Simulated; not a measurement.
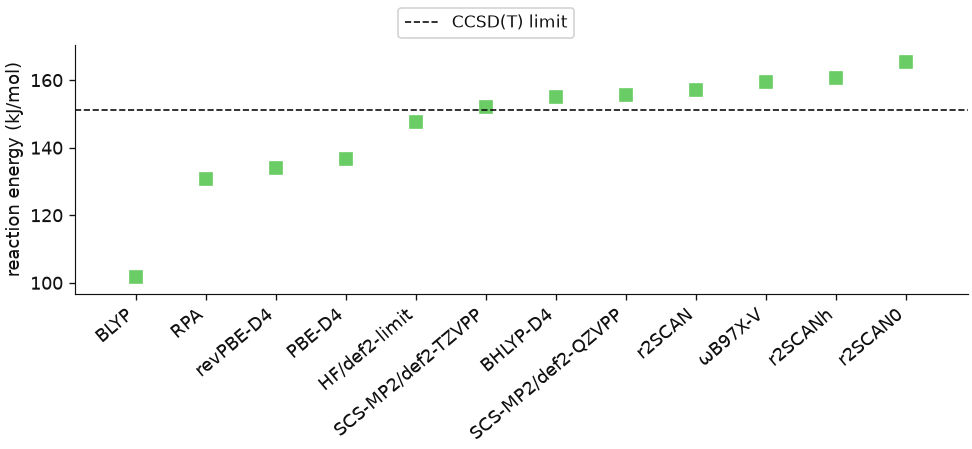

Electronic reaction energy of CH₅FSSi (C[SiH](F)S) → CH₄ (C) + SiHSF (F[Si]S) [singlet] (SMILES in brackets) at several levels (functionals in def2-TZVPP unless a basis is named), isolated molecules at PBE0-D4 triple-zeta geometries, minima by their frequencies, no zero-point or thermal terms. The line is frozen-core CCSD(T) at the basis limit (MP2 extrapolated from triple and quadruple zeta, plus CCSD(T) less MP2 in a smaller set). RPA holds a correlation term that converges slowly with the basis, so part of the distance to the limit is basis error. No dispersion term is added to BLYP, r2SCAN, r2SCANh and r2SCAN0. The distance of SCS-MP2/def2-TZVPP and SCS-MP2/def2-QZVPP to the limit includes basis error. The limit lies 4.7 kJ/mol from CCSD(T)/def2-TZVPP, so the line itself is uncertain by a part of that.

Q: What do zero-point energy and temperature add?

A: Zero-point change −4.0 kJ/mol; at 298.15 K and 1 bar the CCSD(T) limit plus thermal terms gives an enthalpy of reaction of 151.0 and a free energy of 109.5 kJ/mol (harmonic PBE0-D4 modes, ideal gas).

Q: Which level comes closest to the line (CCSD(T) limit), and which misses most?

A: Closest SCS-MP2/def2-TZVPP (152.1 kJ/mol), against 151.1 kJ/mol; farthest BLYP (101.6 kJ/mol).
